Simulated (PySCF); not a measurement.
# MoI₄−: ligand-field states

Aim: compute the ligand-field states of MoI₄−.

Computed with PySCF 2.14.0 and routines of our own; the level stands in each step. Atoms count from 0.

## 1. The system as given

5 atoms, charge -1, states of the metal's open shell are computed; geometry from: model geometry, bond lengths from ionic radii.

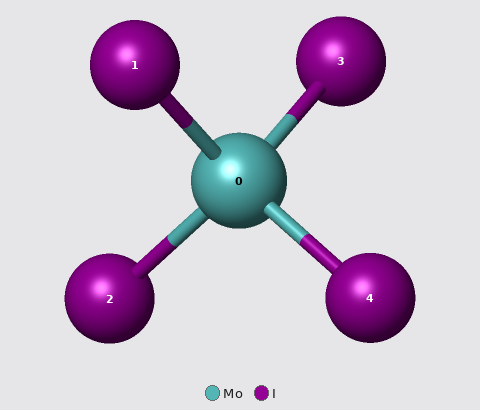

The starting geometry (molybdenum teal, iodine purple); sticks join atoms by distance alone.

## 2. Ligand-field states: state-averaged CASSCF

Job settings and geometry (Å):

```
{"job": {"kind": "lf", "basis": {"metal": "x2c-TZVPall", "ligand": "x2c-SVPall"}, "nevpt": true}, "charge": -1, "metal": "Mo", "open_shell": "d3"}
Mo     0.000000     0.000000     0.000000
I      1.518431     1.518431     1.518432
I     -1.518431    -1.518431     1.518432
I     -1.518431     1.518431    -1.518432
I      1.518431    -1.518431    -1.518432
```

With the program's defaults for keys left out, this is: state-averaged CASSCF of the metal d shell, SC-NEVPT2 on the averaged canonical orbitals, state-interaction spin-orbit coupling.

Launch:

```
> OMP_NUM_THREADS=1 python lf_run.py task.json out
```

This one command runs all jobs of the session in turn.

The program printed:

```text
basis functions 207, electrons 255, active (3e, 5o)
stage 1: DIIS on the effective Fock matrix, level shift 0.30
cycle   1  E = -32492.8409214276  dE = -3.249e+04  max|g| = 1.060e+00
cycle   2  E = -32492.7118533700  dE =  1.291e-01  max|g| = 9.945e-01
cycle   3  E = -32494.0234164384  dE = -1.312e+00  max|g| = 7.528e-01
cycle   4  E = -32494.7161415198  dE = -6.927e-01  max|g| = 5.924e-02
cycle   5  E = -32494.7315495572  dE = -1.541e-02  max|g| = 2.901e-02
cycle   6  E = -32494.7363377961  dE = -4.788e-03  max|g| = 3.542e-02
cycle   7  E = -32494.7379956361  dE = -1.658e-03  max|g| = 2.397e-02
cycle   8  E = -32494.7386452686  dE = -6.496e-04  max|g| = 9.432e-03
cycle   9  E = -32494.7386243134  dE =  2.096e-05  max|g| = 1.137e-02
cycle  10  E = -32494.7386912625  dE = -6.695e-05  max|g| = 9.917e-03
[... 6 cycles left out ...]
cycle  17  E = -32494.7388075703  dE = -4.206e-06  max|g| = 3.277e-03
cycle  18  E = -32494.7388099896  dE = -2.419e-06  max|g| = 2.970e-03
cycle  19  E = -32494.7388122266  dE = -2.237e-06  max|g| = 2.644e-03
cycle  20  E = -32494.7388136611  dE = -1.435e-06  max|g| = 2.441e-03
cycle  21  E = -32494.7388146819  dE = -1.021e-06  max|g| = 2.275e-03
cycle  22  E = -32494.7388155524  dE = -8.705e-07  max|g| = 2.116e-03
cycle  23  E = -32494.7388162890  dE = -7.366e-07  max|g| = 1.964e-03
cycle  24  E = -32494.7388169072  dE = -6.182e-07  max|g| = 1.831e-03
cycle  25  E = -32494.7388174971  dE = -5.898e-07  max|g| = 1.696e-03
cycle  26  E = -32494.7388179899  dE = -4.928e-07  max|g| = 1.572e-03
stage 2: quasi-Newton rotations from the point of smallest gradient
cycle  29  E = -32494.7388201154  dE = -2.125e-06  max|g| = 7.904e-04
cycle  30  E = -32494.7388208260  dE = -7.106e-07  max|g| = 1.311e-04
cycle  31  E = -32494.7388208833  dE = -5.733e-08  max|g| = 5.323e-05
cycle  32  E = -32494.7388208885  dE = -5.140e-09  max|g| = 1.759e-05
cycle  33  E = -32494.7388208889  dE = -4.657e-10  max|g| = 4.284e-06
converged average energy = -32494.7388208889

 mult deg   label        CASSCF/cm-1   NEVPT2/cm-1
   4   3   4T1                 0.0           0.0
   2   2   2E               4966.5        1747.2
   4   3   4T2              6793.4        8208.7
   2   3   2T1              9780.5        8562.7
   2   3   2T2             11176.8        9738.8
   2   3   2T1             13656.1       11619.2
   4   3   4T1             14098.9       12941.1
   2   1   2A1             14526.4       14850.0
   2   3   2T2             17335.4       16659.3
   4   1   4A2             14445.9       17006.2
   2   2   2E              17806.1       17188.6
   2   3   2T1             18104.6       17593.2
   2   3   2T2             21389.1       20093.7
   2   3   2T2             24775.5       20877.5
   2   3   2T1             21933.3       21370.0
   2   1   2A2             25108.4       22028.9
   2   2   2E              24516.3       24470.1
   2   3   2T1             27314.2       25430.9
   2   2   2E              37663.2       31788.9
   2   3   2T2             39603.2       34272.2

spin-orbit levels / cm-1
      0.00  x4  4T1 0.91 2E 0.09
    238.68  x4  4T1 1.00
    238.72  x2  4T1 1.00
    247.03  x2  4T1 1.00
   2153.64  x4  2E 0.91 4T1 0.09
   8201.42  x4  4T2 0.82 2T2 0.09 2T1 0.09
   8240.64  x2  4T2 0.77 2T1 0.23
   8335.43  x4  4T2 0.85 2T1 0.12
   8464.41  x2  4T2 0.93 2T2 0.07
   8878.04  x4  2T1 0.78 4T2 0.20
   9021.38  x2  2T1 0.77 4T2 0.23
  10038.47  x2  2T2 0.92 4T2 0.07
  10259.06  x4  2T2 0.87 4T2 0.11
  11589.20  x4  2T1 0.84 4T1 0.15
  11754.88  x2  2T1 0.91 4T1 0.08
  13179.37  x2  4T1 0.90 2T1 0.07
  13268.66  x2  4T1 0.99
  13299.61  x4  4T1 0.99
  13434.26  x4  4T1 0.84 2T1 0.15
  15168.58  x2  2A1 0.96
```

It took 82 s on 1 thread of Arm Neoverse V1, shared host; peak memory 0.69 GiB.

Warnings kept with the result: strongly covalent, metal-shell active space is small for this complex.

Key values:

```csv
quantity,value
spin-orbit constant ζ,363 cm⁻¹
```

Powder susceptibility:

```csv
T (K),χT (cm³ K/mol),μ(eff)
2,0.763,2.47
5,0.772,2.48
10,0.787,2.51
20,0.818,2.56
30,0.848,2.60
50,0.911,2.70
75,1.000,2.83
100,1.099,2.96
150,1.282,3.20
200,1.417,3.37
250,1.510,3.48
300,1.577,3.55
```

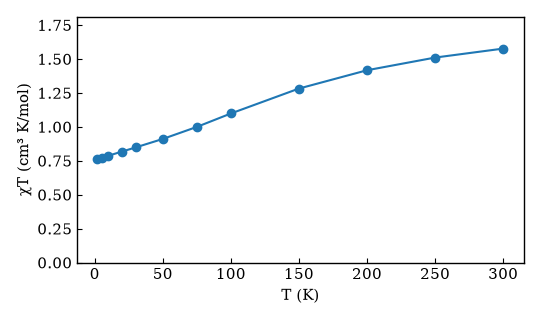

χT against temperature.

The fields below are evaluated on a grid from the run's orbitals.

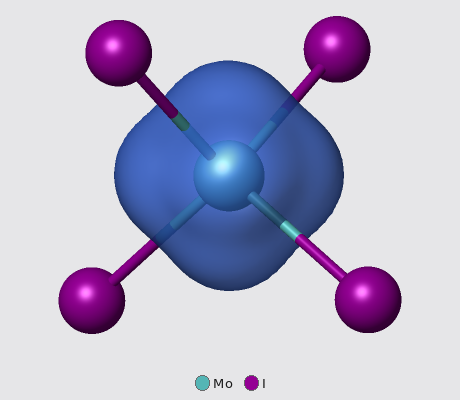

Spin density at ±0.06 e/Å³ (alpha excess blue, beta excess red).

In these pictures sticks join atoms by distance alone, so bonds to metals can be missing or extra.

## 3. Ligand-field states: state-averaged CASSCF (bond length × 0.92)

Job settings and geometry (Å):

```
{"job": {"kind": "lf", "basis": {"metal": "x2c-TZVPall", "ligand": "x2c-SVPall"}, "nevpt": true, "reuse": true}, "charge": -1, "metal": "Mo", "open_shell": "d3"}
Mo     0.000000     0.000000     0.000000
I      1.396957     1.396957     1.396957
I     -1.396957    -1.396957     1.396957
I     -1.396957     1.396957    -1.396957
I      1.396957    -1.396957    -1.396957
```

Level: state-averaged CASSCF of the metal d shell, SC-NEVPT2 on the averaged canonical orbitals, state-interaction spin-orbit coupling.

The program printed:

```text
basis functions 207, electrons 255, active (3e, 5o)
start from the orbitals of the previous structure
stage 1: DIIS on the effective Fock matrix, level shift 0.30
cycle   1  E = -32488.1766045295  dE = -3.249e+04  max|g| = 8.380e+00
cycle   2  E = -32494.1774934215  dE = -6.001e+00  max|g| = 6.491e-01
cycle   3  E = -32494.3947962253  dE = -2.173e-01  max|g| = 3.838e-01
cycle   4  E = -32494.6090640315  dE = -2.143e-01  max|g| = 8.883e-02
cycle   5  E = -32494.6247953237  dE = -1.573e-02  max|g| = 2.799e-02
cycle   6  E = -32494.6266612248  dE = -1.866e-03  max|g| = 1.744e-02
cycle   7  E = -32494.6273745916  dE = -7.134e-04  max|g| = 1.200e-02
cycle   8  E = -32494.6275333654  dE = -1.588e-04  max|g| = 7.322e-03
cycle   9  E = -32494.6275911440  dE = -5.778e-05  max|g| = 3.994e-03
cycle  10  E = -32494.6276097228  dE = -1.858e-05  max|g| = 2.156e-03
cycle  11  E = -32494.6276158140  dE = -6.091e-06  max|g| = 1.159e-03
cycle  12  E = -32494.6276173810  dE = -1.567e-06  max|g| = 6.037e-04
cycle  13  E = -32494.6276178103  dE = -4.293e-07  max|g| = 3.121e-04
cycle  14  E = -32494.6276179469  dE = -1.366e-07  max|g| = 1.605e-04
cycle  15  E = -32494.6276179870  dE = -4.006e-08  max|g| = 8.452e-05
cycle  16  E = -32494.6276179992  dE = -1.217e-08  max|g| = 5.691e-05
cycle  17  E = -32494.6276180034  dE = -4.256e-09  max|g| = 3.636e-05
cycle  18  E = -32494.6276180048  dE = -1.382e-09  max|g| = 2.609e-05
cycle  19  E = -32494.6276180053  dE = -5.384e-10  max|g| = 1.811e-05
cycle  20  E = -32494.6276180056  dE = -2.401e-10  max|g| = 1.204e-05
cycle  21  E = -32494.6276180057  dE = -1.091e-10  max|g| = 7.890e-06
converged average energy = -32494.6276180057

 mult deg   label        CASSCF/cm-1   NEVPT2/cm-1
   2   2   2E                  0.0           0.0
   4   3   4T1             -1867.6        1646.8
   2   3   2T1              6481.7        8837.4
   2   3   2T2              8180.8       10186.7
   2   3   2T1             10448.4       11824.0
   4   3   4T2              7005.1       11953.6
   4   3   4T1             13005.8       15668.6
   2   1   2A1             13204.0       17174.1
   2   3   2T2             15511.7       17771.4
   2   2   2E              15984.1       19026.0
   2   3   2T1             16812.8       19760.5
   2   3   2T2             19746.5       20975.7
   2   3   2T2             21531.2       22316.1
   2   1   2A2             21845.8       22687.0
   4   1   4A2             17128.5       22707.4
   2   3   2T1             20729.2       22890.9
   2   2   2E              25020.8       27498.8
   2   3   2T1             26647.8       28993.3
   2   2   2E              33819.9       32269.4
   2   3   2T2             36936.6       35644.9

spin-orbit levels / cm-1
      0.00  x4  2E 0.92 4T1 0.07
   1467.70  x2  4T1 1.00
   1670.04  x4  4T1 0.99
   2023.50  x2  4T1 1.00
   2139.63  x4  4T1 0.93 2E 0.07
   8879.22  x4  2T1 0.97
   9179.58  x2  2T1 0.99
  10138.42  x4  2T2 0.89 4T2 0.06
  10394.80  x2  2T2 0.97 4T2 0.03
  11826.30  x4  2T1 0.69 4T2 0.28
  11936.81  x2  4T2 0.76 2T1 0.23
  11972.86  x4  4T2 0.75 2T1 0.22
  12243.34  x2  2T1 0.76 4T2 0.23
  12342.62  x4  4T2 0.87 2T2 0.08 2T1 0.04
  12427.79  x2  4T2 0.96
  15788.04  x2  4T1 0.99
  15843.46  x4  4T1 0.98
  15860.11  x2  4T1 0.91 2A1 0.08
  15960.04  x4  4T1 0.97
  17481.54  x2  2A1 0.91 4T1 0.08
```

Run time: 52 s. Hardware: 1 thread of Arm Neoverse V1, shared host; peak memory 0.7 GiB.

Warnings kept with the result: strongly covalent, metal-shell active space is small for this complex.

From this job:

```csv
quantity,value
spin-orbit constant ζ,241 cm⁻¹
```

Powder susceptibility:

```csv
T (K),χT (cm³ K/mol),μ(eff)
2,0.370,1.72
20,0.373,1.73
100,0.386,1.76
300,0.421,1.83
```

## 4. Ligand-field states: state-averaged CASSCF (bond length × 0.96)

Job settings and geometry (Å):

```
{"job": {"kind": "lf", "basis": {"metal": "x2c-TZVPall", "ligand": "x2c-SVPall"}, "nevpt": true, "reuse": true}, "charge": -1, "metal": "Mo", "open_shell": "d3"}
Mo     0.000000     0.000000     0.000000
I      1.457694     1.457694     1.457694
I     -1.457694    -1.457694     1.457694
I     -1.457694     1.457694    -1.457694
I      1.457694    -1.457694    -1.457694
```

With the program's defaults for keys left out, this is: state-averaged CASSCF of the metal d shell, SC-NEVPT2 on the averaged canonical orbitals, state-interaction spin-orbit coupling.

The program printed:

```text
basis functions 207, electrons 255, active (3e, 5o)
start from the orbitals of the previous structure
stage 1: DIIS on the effective Fock matrix, level shift 0.30
cycle   1  E = -32492.3989506083  dE = -3.249e+04  max|g| = 5.516e+00
cycle   2  E = -32494.6233588969  dE = -2.224e+00  max|g| = 4.324e-01
cycle   3  E = -32494.6901690648  dE = -6.681e-02  max|g| = 9.016e-02
cycle   4  E = -32494.6964606511  dE = -6.292e-03  max|g| = 2.757e-02
cycle   5  E = -32494.6985466712  dE = -2.086e-03  max|g| = 1.581e-02
cycle   6  E = -32494.6989105386  dE = -3.639e-04  max|g| = 1.010e-02
cycle   7  E = -32494.6990237232  dE = -1.132e-04  max|g| = 6.482e-03
cycle   8  E = -32494.6990613676  dE = -3.764e-05  max|g| = 4.003e-03
cycle   9  E = -32494.6990832399  dE = -2.187e-05  max|g| = 2.291e-03
cycle  10  E = -32494.6990889488  dE = -5.709e-06  max|g| = 1.231e-03
cycle  11  E = -32494.6990906938  dE = -1.745e-06  max|g| = 6.580e-04
cycle  12  E = -32494.6990912115  dE = -5.177e-07  max|g| = 3.889e-04
cycle  13  E = -32494.6990914116  dE = -2.001e-07  max|g| = 2.923e-04
cycle  14  E = -32494.6990914888  dE = -7.721e-08  max|g| = 2.207e-04
cycle  15  E = -32494.6990915234  dE = -3.455e-08  max|g| = 1.572e-04
cycle  16  E = -32494.6990915378  dE = -1.443e-08  max|g| = 1.250e-04
cycle  17  E = -32494.6990915462  dE = -8.444e-09  max|g| = 7.423e-05
cycle  18  E = -32494.6990915496  dE = -3.347e-09  max|g| = 6.829e-05
cycle  19  E = -32494.6990915514  dE = -1.794e-09  max|g| = 4.577e-05
cycle  20  E = -32494.6990915524  dE = -1.033e-09  max|g| = 3.530e-05
cycle  21  E = -32494.6990915532  dE = -7.385e-10  max|g| = 3.844e-05
cycle  22  E = -32494.6990915536  dE = -4.220e-10  max|g| = 3.272e-05
cycle  23  E = -32494.6990915539  dE = -3.456e-10  max|g| = 2.132e-05
cycle  24  E = -32494.6990915541  dE = -2.219e-10  max|g| = 2.305e-05
cycle  25  E = -32494.6990915543  dE = -1.673e-10  max|g| = 1.430e-05
cycle  26  E = -32494.6990915544  dE = -1.237e-10  max|g| = 1.227e-05
cycle  27  E = -32494.6990915545  dE = -6.185e-11  max|g| = 1.294e-05
cycle  28  E = -32494.6990915546  dE = -5.821e-11  max|g| = 1.226e-05
cycle  29  E = -32494.6990915546  dE = -5.457e-11  max|g| = 1.020e-05
cycle  30  E = -32494.6990915546  dE = -2.910e-11  max|g| = 8.007e-06
converged average energy = -32494.6990915546

 mult deg   label        CASSCF/cm-1   NEVPT2/cm-1
   4   3   4T1                 0.0           0.0
   2   2   2E               3505.3         182.8
   2   3   2T1              9114.7        7925.3
   2   3   2T2             10667.1        9183.7
   4   3   4T2              7765.0        9185.4
   2   3   2T1             13041.9       10962.2
   4   3   4T1             14452.4       13432.8
   2   1   2A1             14773.4       15158.4
   2   3   2T2             17414.6       16576.6
   2   2   2E              17826.8       17268.8
   2   3   2T1             18395.7       17842.5
   4   1   4A2             16544.0       18920.5
   2   3   2T2             21645.8       19986.3
   2   3   2T2             24008.0       20439.3
   2   3   2T1             22316.7       21357.0
   2   1   2A2             24461.0       21548.7
   2   2   2E              25708.7       25295.7
   2   3   2T1             27748.4       26275.1
   2   2   2E              36667.3       31085.9
   2   3   2T2             39150.8       34079.7

spin-orbit levels / cm-1
      0.00  x4  4T1 0.55 2E 0.44
    331.66  x2  4T1 1.00
    435.55  x4  4T1 0.99
    585.24  x2  4T1 1.00
   1184.33  x4  2E 0.55 4T1 0.45
   8294.78  x4  2T1 0.95 4T2 0.04
   8451.25  x2  2T1 0.93 4T2 0.06
   9100.02  x4  2T2 0.51 4T2 0.47
   9390.30  x2  2T2 0.61 4T2 0.39
   9607.18  x4  4T2 0.96
   9665.87  x2  4T2 0.93 2T1 0.06
  10163.57  x2  4T2 0.60 2T2 0.39
  10285.85  x4  4T2 0.51 2T2 0.46
  11301.06  x4  2T1 0.92 4T1 0.05
  11507.55  x2  2T1 0.97
  13921.08  x2  4T1 0.93 2A1 0.04
  13948.67  x2  4T1 0.99
  13987.45  x4  4T1 0.99
  14070.45  x4  4T1 0.94 2T1 0.05
  15743.39  x2  2A1 0.95 4T1 0.04
```

Wall time 65 s (1 thread of Arm Neoverse V1, shared host); peak memory 0.7 GiB.

Warnings kept with the result: strongly covalent, metal-shell active space is small for this complex.

In short:

```csv
quantity,value
spin-orbit constant ζ,306 cm⁻¹
```

Powder susceptibility:

```csv
T (K),χT (cm³ K/mol),μ(eff)
2,0.604,2.20
20,0.626,2.24
100,0.729,2.41
300,1.129,3.00
```

[end of part 1 of 2]
